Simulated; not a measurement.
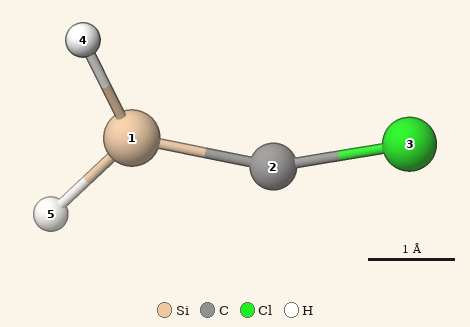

*The starting structure (ball-and-stick view, seen at a tilt; atoms are numbered from 1 in the order of the input).*

Bond lengths as drawn: C–Cl 1.65 Å, C–Si 1.69 Å and H–Si 1.48 to 1.49 Å.

## CH2ClSi: molecular dynamics (part 1 of 2)

CH2ClSi, multiplicity 2, computed with UKS PBE0-D4/def2-SVP.

It belongs to a series of runs on one base structure; here: dynamics from the start. Figures and captions count atoms from 1; the log counts them from 0 in places.

### The input
```yaml
crystal:
  periodic: [false, false, false]
  atoms:
    - { symbol: Si, position_ang: [-0.253977, 0.508671, -0.37196] }
    - { symbol: C, position_ang: [0.58926, -0.540851, 0.654747] }
    - { symbol: Cl, position_ang: [0.906022, -1.984302, 1.382616] }
    - { symbol: H, position_ang: [-1.420834, 0.096405, -1.196234] }
    - { symbol: H, position_ang: [0.179529, 1.920077, -0.469169] }
magnetization:
  spin_polarized: true
  initial_magnetization: 1
basis:
  gaussian: { orbitals: def2-SVP }
hamiltonian:
  xc: pbe0
  dispersion: d4
md:
  timestep: 0.5
  n_steps: 150
  ensemble: nvt_langevin
  temperature: 1000.0
  initial_velocities: maxwell_boltzmann
  seed: 251143
  friction: 0.01
```

Command:
```bash
dft run input.yaml --threads 1 --pin off --max-ram 2048MiB --backend cpu --events-out ev --progress --plain --runs-dir out
```

### The program's output
```
Engine: dft, aarch64-unknown-linux-gnu
Functional definition: PBE0
  parameter a = 0.25
  parameter kappa = 0.804
  parameter beta = 0.06672455060314922
  exchange = (1 - a)*pbe_x(kappa = kappa, mu = beta*pi^2/3) + a*exact_x
  correlation = pbe_c(beta = beta)
617 factors; integrals over basis functions are off by at most 2.5e-4 eV
mean field evaluation 1: about -21446.5139 eV, gradient 2.5e1 eV
mean field evaluation 2: about -21438.8063 eV, gradient 4.2e1 eV
mean field evaluation 4: about -21449.9407 eV, gradient 3.1e0 eV
mean field evaluation 8: about -21450.0254 eV, gradient 1.5e-1 eV
mean field evaluation 16: about -21450.0283 eV, gradient 6.4e-4 eV
mean field -21450.02827098 eV, -788.2739996070 hartree, gradient 4.9e-5 eV, S^2 0.790682; 4 other end points of the search recorded, 0 dependent functions left out
the calculation of the forces begins
reference -21450.02829095 eV, -788.2740003409 hartree; 20, 19 occupied and 40, 41 virtual orbitals, 617 factors
md step     0: t =     0.00 fs  T =   800.0 K  F+E_penalty+E_count = -21450.11677520 eV  E_kin = 0.517040 eV  (56 SCF iters)
these checks for a lower state are left out or cut short: starts, cluster_reference, orbital_swaps, neighbouring_geometries, increment
617 factors; integrals over basis functions are off by at most 2.6e-4 eV
mean field evaluation 32: about -21450.0258 eV, gradient 4.6e-2 eV
mean field -21450.02586098 eV, -788.2739110413 hartree, gradient 2.4e-5 eV, S^2 0.788541; 0 other end points of the search recorded, 0 dependent functions left out
the calculation of the forces begins
reference -21450.02588095 eV, -788.2739117752 hartree; 20, 19 occupied and 40, 41 virtual orbitals, 617 factors
md step     1: t =     0.50 fs  T =   803.3 K  F+E_penalty+E_count = -21450.11439324 eV  E_kin = 0.519170 eV  (43 SCF iters, 3 dispersion substeps)
[... from here on the SCF iterations and repeated set-up lines of each step are left out, up to the last step ...]
md step     2: t =     1.00 fs  T =   823.3 K  F+E_penalty+E_count = -21450.10735486 eV  E_kin = 0.532115 eV  (43 SCF iters, 3 dispersion substeps)
md step     3: t =     1.50 fs  T =   818.4 K  F+E_penalty+E_count = -21450.09555688 eV  E_kin = 0.528905 eV  (42 SCF iters, 3 dispersion substeps)
md step     4: t =     2.00 fs  T =   861.5 K  F+E_penalty+E_count = -21450.08110646 eV  E_kin = 0.556793 eV  (43 SCF iters, 3 dispersion substeps)
md step     5: t =     2.50 fs  T =   761.5 K  F+E_penalty+E_count = -21450.06567371 eV  E_kin = 0.492126 eV  (36 SCF iters, 3 dispersion substeps)
md step     6: t =     3.00 fs  T =   684.4 K  F+E_penalty+E_count = -21450.05027694 eV  E_kin = 0.442340 eV  (36 SCF iters, 3 dispersion substeps)
md step     7: t =     3.50 fs  T =   642.4 K  F+E_penalty+E_count = -21450.03568100 eV  E_kin = 0.415204 eV  (35 SCF iters, 3 dispersion substeps)
md step     8: t =     4.00 fs  T =   602.5 K  F+E_penalty+E_count = -21450.02144971 eV  E_kin = 0.389371 eV  (36 SCF iters, 3 dispersion substeps)
md step     9: t =     4.50 fs  T =   527.0 K  F+E_penalty+E_count = -21450.00755874 eV  E_kin = 0.340592 eV  (34 SCF iters, 3 dispersion substeps)
md step    10: t =     5.00 fs  T =   526.8 K  F+E_penalty+E_count = -21449.99408220 eV  E_kin = 0.340450 eV  (33 SCF iters, 3 dispersion substeps)
md step    11: t =     5.50 fs  T =   499.9 K  F+E_penalty+E_count = -21449.98226334 eV  E_kin = 0.323100 eV  (33 SCF iters, 3 dispersion substeps)
md step    12: t =     6.00 fs  T =   507.2 K  F+E_penalty+E_count = -21449.97272809 eV  E_kin = 0.327775 eV  (33 SCF iters, 3 dispersion substeps)
md step    13: t =     6.50 fs  T =   446.1 K  F+E_penalty+E_count = -21449.96664491 eV  E_kin = 0.288306 eV  (34 SCF iters, 3 dispersion substeps)
md step    14: t =     7.00 fs  T =   457.9 K  F+E_penalty+E_count = -21449.96411575 eV  E_kin = 0.295971 eV  (35 SCF iters, 3 dispersion substeps)
md step    15: t =     7.50 fs  T =   427.1 K  F+E_penalty+E_count = -21449.96335115 eV  E_kin = 0.276063 eV  (34 SCF iters, 3 dispersion substeps)
md step    16: t =     8.00 fs  T =   476.5 K  F+E_penalty+E_count = -21449.96418088 eV  E_kin = 0.307963 eV  (34 SCF iters, 3 dispersion substeps)
md step    17: t =     8.50 fs  T =   445.2 K  F+E_penalty+E_count = -21449.96590466 eV  E_kin = 0.287713 eV  (35 SCF iters, 3 dispersion substeps)
md step    18: t =     9.00 fs  T =   431.7 K  F+E_penalty+E_count = -21449.96789932 eV  E_kin = 0.279009 eV  (34 SCF iters, 3 dispersion substeps)
md step    19: t =     9.50 fs  T =   433.4 K  F+E_penalty+E_count = -21449.96884195 eV  E_kin = 0.280128 eV  (34 SCF iters, 3 dispersion substeps)
md step    20: t =    10.00 fs  T =   449.9 K  F+E_penalty+E_count = -21449.96893241 eV  E_kin = 0.290747 eV  (34 SCF iters, 3 dispersion substeps)
md step    21: t =    10.50 fs  T =   465.7 K  F+E_penalty+E_count = -21449.96916463 eV  E_kin = 0.300960 eV  (35 SCF iters, 3 dispersion substeps)
md step    22: t =    11.00 fs  T =   481.3 K  F+E_penalty+E_count = -21449.96994225 eV  E_kin = 0.311032 eV  (34 SCF iters, 3 dispersion substeps)
md step    23: t =    11.50 fs  T =   475.6 K  F+E_penalty+E_count = -21449.97005680 eV  E_kin = 0.307374 eV  (34 SCF iters, 3 dispersion substeps)
md step    24: t =    12.00 fs  T =   475.2 K  F+E_penalty+E_count = -21449.96803266 eV  E_kin = 0.307105 eV  (36 SCF iters, 3 dispersion substeps)
md step    25: t =    12.50 fs  T =   486.2 K  F+E_penalty+E_count = -21449.96385334 eV  E_kin = 0.314210 eV  (36 SCF iters, 3 dispersion substeps)
md step    26: t =    13.00 fs  T =   460.1 K  F+E_penalty+E_count = -21449.95675669 eV  E_kin = 0.297358 eV  (35 SCF iters, 3 dispersion substeps)
md step    27: t =    13.50 fs  T =   410.5 K  F+E_penalty+E_count = -21449.94630874 eV  E_kin = 0.265333 eV  (36 SCF iters, 3 dispersion substeps)
md step    28: t =    14.00 fs  T =   384.1 K  F+E_penalty+E_count = -21449.93448219 eV  E_kin = 0.248250 eV  (36 SCF iters, 3 dispersion substeps)
md step    29: t =    14.50 fs  T =   374.1 K  F+E_penalty+E_count = -21449.92187290 eV  E_kin = 0.241755 eV  (35 SCF iters, 3 dispersion substeps)
md step    30: t =    15.00 fs  T =   393.9 K  F+E_penalty+E_count = -21449.90717655 eV  E_kin = 0.254573 eV  (50 SCF iters, 3 dispersion substeps)
md step    31: t =    15.50 fs  T =   366.5 K  F+E_penalty+E_count = -21449.89052509 eV  E_kin = 0.236849 eV  (36 SCF iters, 3 dispersion substeps)
md step    32: t =    16.00 fs  T =   369.5 K  F+E_penalty+E_count = -21449.87430266 eV  E_kin = 0.238819 eV  (36 SCF iters, 3 dispersion substeps)
md step    33: t =    16.50 fs  T =   278.6 K  F+E_penalty+E_count = -21449.85952710 eV  E_kin = 0.180056 eV  (35 SCF iters, 3 dispersion substeps)
md step    34: t =    17.00 fs  T =   245.9 K  F+E_penalty+E_count = -21449.84695611 eV  E_kin = 0.158901 eV  (36 SCF iters, 3 dispersion substeps)
md step    35: t =    17.50 fs  T =   262.7 K  F+E_penalty+E_count = -21449.83578658 eV  E_kin = 0.169814 eV  (35 SCF iters, 3 dispersion substeps)
md step    36: t =    18.00 fs  T =   272.6 K  F+E_penalty+E_count = -21449.82495058 eV  E_kin = 0.176196 eV  (37 SCF iters, 3 dispersion substeps)
md step    37: t =    18.50 fs  T =   281.9 K  F+E_penalty+E_count = -21449.81457282 eV  E_kin = 0.182170 eV  (36 SCF iters, 3 dispersion substeps)
md step    38: t =    19.00 fs  T =   266.6 K  F+E_penalty+E_count = -21449.80394774 eV  E_kin = 0.172298 eV  (35 SCF iters, 3 dispersion substeps)
md step    39: t =    19.50 fs  T =   249.9 K  F+E_penalty+E_count = -21449.79523243 eV  E_kin = 0.161543 eV  (36 SCF iters, 3 dispersion substeps)
md step    40: t =    20.00 fs  T =   267.9 K  F+E_penalty+E_count = -21449.78797011 eV  E_kin = 0.173132 eV  (36 SCF iters, 3 dispersion substeps)
md step    41: t =    20.50 fs  T =   230.8 K  F+E_penalty+E_count = -21449.78275463 eV  E_kin = 0.149196 eV  (35 SCF iters, 3 dispersion substeps)
md step    42: t =    21.00 fs  T =   201.9 K  F+E_penalty+E_count = -21449.78199265 eV  E_kin = 0.130466 eV  (36 SCF iters, 3 dispersion substeps)
md step    43: t =    21.50 fs  T =   216.2 K  F+E_penalty+E_count = -21449.78621180 eV  E_kin = 0.139726 eV  (37 SCF iters, 3 dispersion substeps)
md step    44: t =    22.00 fs  T =   254.0 K  F+E_penalty+E_count = -21449.79639510 eV  E_kin = 0.164130 eV  (37 SCF iters, 3 dispersion substeps)
md step    45: t =    22.50 fs  T =   266.5 K  F+E_penalty+E_count = -21449.81244754 eV  E_kin = 0.172233 eV  (36 SCF iters, 3 dispersion substeps)
md step    46: t =    23.00 fs  T =   310.3 K  F+E_penalty+E_count = -21449.83233647 eV  E_kin = 0.200575 eV  (37 SCF iters, 3 dispersion substeps)
md step    47: t =    23.50 fs  T =   359.5 K  F+E_penalty+E_count = -21449.85277377 eV  E_kin = 0.232369 eV  (37 SCF iters, 3 dispersion substeps)
md step    48: t =    24.00 fs  T =   421.4 K  F+E_penalty+E_count = -21449.87287101 eV  E_kin = 0.272378 eV  (35 SCF iters, 3 dispersion substeps)
md step    49: t =    24.50 fs  T =   414.5 K  F+E_penalty+E_count = -21449.89335155 eV  E_kin = 0.267889 eV  (36 SCF iters, 3 dispersion substeps)
md step    50: t =    25.00 fs  T =   465.4 K  F+E_penalty+E_count = -21449.91395145 eV  E_kin = 0.300774 eV  (37 SCF iters, 3 dispersion substeps)
md step    51: t =    25.50 fs  T =   510.4 K  F+E_penalty+E_count = -21449.93370404 eV  E_kin = 0.329855 eV  (45 SCF iters, 3 dispersion substeps)
md step    52: t =    26.00 fs  T =   547.4 K  F+E_penalty+E_count = -21449.95102225 eV  E_kin = 0.353802 eV  (45 SCF iters, 3 dispersion substeps)
md step    53: t =    26.50 fs  T =   622.6 K  F+E_penalty+E_count = -21449.96491115 eV  E_kin = 0.402391 eV  (45 SCF iters, 3 dispersion substeps)
md step    54: t =    27.00 fs  T =   600.2 K  F+E_penalty+E_count = -21449.97304722 eV  E_kin = 0.387916 eV  (45 SCF iters, 3 dispersion substeps)
md step    55: t =    27.50 fs  T =   622.4 K  F+E_penalty+E_count = -21449.97378884 eV  E_kin = 0.402260 eV  (44 SCF iters, 3 dispersion substeps)
md step    56: t =    28.00 fs  T =   557.0 K  F+E_penalty+E_count = -21449.96754763 eV  E_kin = 0.360008 eV  (44 SCF iters, 3 dispersion substeps)
md step    57: t =    28.50 fs  T =   534.9 K  F+E_penalty+E_count = -21449.95865189 eV  E_kin = 0.345693 eV  (60 SCF iters, 3 dispersion substeps)
md step    58: t =    29.00 fs  T =   561.5 K  F+E_penalty+E_count = -21449.95100033 eV  E_kin = 0.362911 eV  (36 SCF iters, 3 dispersion substeps)
md step    59: t =    29.50 fs  T =   599.1 K  F+E_penalty+E_count = -21449.94518297 eV  E_kin = 0.387188 eV  (35 SCF iters, 3 dispersion substeps)
md step    60: t =    30.00 fs  T =   600.2 K  F+E_penalty+E_count = -21449.94185262 eV  E_kin = 0.387892 eV  (36 SCF iters, 3 dispersion substeps)
md step    61: t =    30.50 fs  T =   602.8 K  F+E_penalty+E_count = -21449.93895744 eV  E_kin = 0.389601 eV  (36 SCF iters, 3 dispersion substeps)
md step    62: t =    31.00 fs  T =   582.4 K  F+E_penalty+E_count = -21449.93725044 eV  E_kin = 0.376396 eV  (36 SCF iters, 3 dispersion substeps)
md step    63: t =    31.50 fs  T =   540.2 K  F+E_penalty+E_count = -21449.93589646 eV  E_kin = 0.349127 eV  (37 SCF iters, 3 dispersion substeps)
md step    64: t =    32.00 fs  T =   513.8 K  F+E_penalty+E_count = -21449.93269978 eV  E_kin = 0.332040 eV  (37 SCF iters, 3 dispersion substeps)
md step    65: t =    32.50 fs  T =   525.3 K  F+E_penalty+E_count = -21449.92946229 eV  E_kin = 0.339479 eV  (36 SCF iters, 3 dispersion substeps)
md step    66: t =    33.00 fs  T =   570.4 K  F+E_penalty+E_count = -21449.92787472 eV  E_kin = 0.368626 eV  (36 SCF iters, 3 dispersion substeps)
md step    67: t =    33.50 fs  T =   532.4 K  F+E_penalty+E_count = -21449.92709445 eV  E_kin = 0.344092 eV  (35 SCF iters, 3 dispersion substeps)
md step    68: t =    34.00 fs  T =   529.3 K  F+E_penalty+E_count = -21449.92606836 eV  E_kin = 0.342098 eV  (34 SCF iters, 3 dispersion substeps)
md step    69: t =    34.50 fs  T =   557.9 K  F+E_penalty+E_count = -21449.92595086 eV  E_kin = 0.360571 eV  (35 SCF iters, 3 dispersion substeps)
md step    70: t =    35.00 fs  T =   635.1 K  F+E_penalty+E_count = -21449.92768207 eV  E_kin = 0.410491 eV  (36 SCF iters, 3 dispersion substeps)
md step    71: t =    35.50 fs  T =   647.0 K  F+E_penalty+E_count = -21449.92988498 eV  E_kin = 0.418171 eV  (36 SCF iters, 3 dispersion substeps)
md step    72: t =    36.00 fs  T =   666.3 K  F+E_penalty+E_count = -21449.93247095 eV  E_kin = 0.430604 eV  (37 SCF iters, 3 dispersion substeps)
md step    73: t =    36.50 fs  T =   660.8 K  F+E_penalty+E_count = -21449.93635515 eV  E_kin = 0.427094 eV  (37 SCF iters, 3 dispersion substeps)
md step    74: t =    37.00 fs  T =   715.1 K  F+E_penalty+E_count = -21449.94185726 eV  E_kin = 0.462174 eV  (35 SCF iters, 3 dispersion substeps)
md step    75: t =    37.50 fs  T =   674.3 K  F+E_penalty+E_count = -21449.94816185 eV  E_kin = 0.435801 eV  (36 SCF iters, 3 dispersion substeps)
md step    76: t =    38.00 fs  T =   703.9 K  F+E_penalty+E_count = -21449.95593812 eV  E_kin = 0.454945 eV  (36 SCF iters, 3 dispersion substeps)
md step    77: t =    38.50 fs  T =   712.0 K  F+E_penalty+E_count = -21449.96397995 eV  E_kin = 0.460187 eV  (42 SCF iters, 3 dispersion substeps)
md step    78: t =    39.00 fs  T =   719.6 K  F+E_penalty+E_count = -21449.97036251 eV  E_kin = 0.465088 eV  (44 SCF iters, 3 dispersion substeps)
md step    79: t =    39.50 fs  T =   681.4 K  F+E_penalty+E_count = -21449.97445352 eV  E_kin = 0.440376 eV  (45 SCF iters, 3 dispersion substeps)
md step    80: t =    40.00 fs  T =   658.4 K  F+E_penalty+E_count = -21449.97551423 eV  E_kin = 0.425496 eV  (44 SCF iters, 3 dispersion substeps)
md step    81: t =    40.50 fs  T =   750.8 K  F+E_penalty+E_count = -21449.97223695 eV  E_kin = 0.485236 eV  (44 SCF iters, 3 dispersion substeps)
md step    82: t =    41.00 fs  T =   736.8 K  F+E_penalty+E_count = -21449.96420325 eV  E_kin = 0.476186 eV  (43 SCF iters, 3 dispersion substeps)
md step    83: t =    41.50 fs  T =   745.5 K  F+E_penalty+E_count = -21449.95281631 eV  E_kin = 0.481817 eV  (45 SCF iters, 3 dispersion substeps)
md step    84: t =    42.00 fs  T =   761.9 K  F+E_penalty+E_count = -21449.93895473 eV  E_kin = 0.492387 eV  (44 SCF iters, 3 dispersion substeps)
md step    85: t =    42.50 fs  T =   784.6 K  F+E_penalty+E_count = -21449.92320589 eV  E_kin = 0.507097 eV  (44 SCF iters, 3 dispersion substeps)
md step    86: t =    43.00 fs  T =   717.5 K  F+E_penalty+E_count = -21449.90580453 eV  E_kin = 0.463705 eV  (44 SCF iters, 3 dispersion substeps)
md step    87: t =    43.50 fs  T =   716.5 K  F+E_penalty+E_count = -21449.88761078 eV  E_kin = 0.463084 eV  (43 SCF iters, 3 dispersion substeps)
md step    88: t =    44.00 fs  T =   690.8 K  F+E_penalty+E_count = -21449.87120549 eV  E_kin = 0.446435 eV  (63 SCF iters, 3 dispersion substeps)
md step    89: t =    44.50 fs  T =   699.0 K  F+E_penalty+E_count = -21449.85865660 eV  E_kin = 0.451737 eV  (37 SCF iters, 3 dispersion substeps)
md step    90: t =    45.00 fs  T =   680.8 K  F+E_penalty+E_count = -21449.85016048 eV  E_kin = 0.439978 eV  (36 SCF iters, 3 dispersion substeps)
md step    91: t =    45.50 fs  T =   604.1 K  F+E_penalty+E_count = -21449.84641559 eV  E_kin = 0.390413 eV  (36 SCF iters, 3 dispersion substeps)
md step    92: t =    46.00 fs  T =   628.6 K  F+E_penalty+E_count = -21449.84797570 eV  E_kin = 0.406278 eV  (34 SCF iters, 3 dispersion substeps)
md step    93: t =    46.50 fs  T =   633.3 K  F+E_penalty+E_count = -21449.85141694 eV  E_kin = 0.409297 eV  (35 SCF iters, 3 dispersion substeps)
md step    94: t =    47.00 fs  T =   596.1 K  F+E_penalty+E_count = -21449.85702673 eV  E_kin = 0.385267 eV  (37 SCF iters, 3 dispersion substeps)
md step    95: t =    47.50 fs  T =   538.7 K  F+E_penalty+E_count = -21449.86710615 eV  E_kin = 0.348161 eV  (38 SCF iters, 3 dispersion substeps)
md step    96: t =    48.00 fs  T =   655.3 K  F+E_penalty+E_count = -21449.88211664 eV  E_kin = 0.423527 eV  (36 SCF iters, 3 dispersion substeps)
md step    97: t =    48.50 fs  T =   632.3 K  F+E_penalty+E_count = -21449.89694349 eV  E_kin = 0.408669 eV  (45 SCF iters, 3 dispersion substeps)
md step    98: t =    49.00 fs  T =   589.4 K  F+E_penalty+E_count = -21449.90722399 eV  E_kin = 0.380959 eV  (37 SCF iters, 3 dispersion substeps)
md step    99: t =    49.50 fs  T =   568.9 K  F+E_penalty+E_count = -21449.91421262 eV  E_kin = 0.367706 eV  (36 SCF iters, 3 dispersion substeps)
md step   100: t =    50.00 fs  T =   621.9 K  F+E_penalty+E_count = -21449.92115645 eV  E_kin = 0.401926 eV  (36 SCF iters, 3 dispersion substeps)
md step   101: t =    50.50 fs  T =   690.1 K  F+E_penalty+E_count = -21449.92703848 eV  E_kin = 0.445997 eV  (36 SCF iters, 3 dispersion substeps)
md step   102: t =    51.00 fs  T =   689.7 K  F+E_penalty+E_count = -21449.93101087 eV  E_kin = 0.445761 eV  (45 SCF iters, 3 dispersion substeps)
md step   103: t =    51.50 fs  T =   747.5 K  F+E_penalty+E_count = -21449.93336822 eV  E_kin = 0.483098 eV  (46 SCF iters, 3 dispersion substeps)
md step   104: t =    52.00 fs  T =   792.7 K  F+E_penalty+E_count = -21449.93370998 eV  E_kin = 0.512295 eV  (45 SCF iters, 3 dispersion substeps)
md step   105: t =    52.50 fs  T =   751.5 K  F+E_penalty+E_count = -21449.93395824 eV  E_kin = 0.485719 eV  (45 SCF iters, 3 dispersion substeps)
md step   106: t =    53.00 fs  T =   812.2 K  F+E_penalty+E_count = -21449.93286945 eV  E_kin = 0.524941 eV  (43 SCF iters, 3 dispersion substeps)
md step   107: t =    53.50 fs  T =   777.2 K  F+E_penalty+E_count = -21449.92937619 eV  E_kin = 0.502328 eV  (43 SCF iters, 3 dispersion substeps)
md step   108: t =    54.00 fs  T =   722.6 K  F+E_penalty+E_count = -21449.92501608 eV  E_kin = 0.467025 eV  (36 SCF iters, 3 dispersion substeps)
md step   109: t =    54.50 fs  T =   758.3 K  F+E_penalty+E_count = -21449.91731526 eV  E_kin = 0.490090 eV  (35 SCF iters, 3 dispersion substeps)
md step   110: t =    55.00 fs  T =   686.7 K  F+E_penalty+E_count = -21449.90453346 eV  E_kin = 0.443830 eV  (36 SCF iters, 3 dispersion substeps)
md step   111: t =    55.50 fs  T =   683.7 K  F+E_penalty+E_count = -21449.88882804 eV  E_kin = 0.441902 eV  (36 SCF iters, 3 dispersion substeps)
md step   112: t =    56.00 fs  T =   624.8 K  F+E_penalty+E_count = -21449.87107216 eV  E_kin = 0.403798 eV  (35 SCF iters, 3 dispersion substeps)
md step   113: t =    56.50 fs  T =   571.4 K  F+E_penalty+E_count = -21449.85112620 eV  E_kin = 0.369318 eV  (35 SCF iters, 3 dispersion substeps)
md step   114: t =    57.00 fs  T =   548.0 K  F+E_penalty+E_count = -21449.83087622 eV  E_kin = 0.354173 eV  (36 SCF iters, 3 dispersion substeps)
md step   115: t =    57.50 fs  T =   502.9 K  F+E_penalty+E_count = -21449.81224439 eV  E_kin = 0.324998 eV  (36 SCF iters, 3 dispersion substeps)
md step   116: t =    58.00 fs  T =   498.2 K  F+E_penalty+E_count = -21449.79569104 eV  E_kin = 0.321967 eV  (36 SCF iters, 3 dispersion substeps)
md step   117: t =    58.50 fs  T =   431.0 K  F+E_penalty+E_count = -21449.78063835 eV  E_kin = 0.278583 eV  (35 SCF iters, 3 dispersion substeps)
```

Time and hardware: the PBE0-D4/def2-SVP dynamics run behind this (5 atoms in its input) took 6.5 min (wall time) on one thread of Arm Neoverse V1, with a peak memory of 0.14 GiB. The host was shared, so the time is rough. The program was a development build.
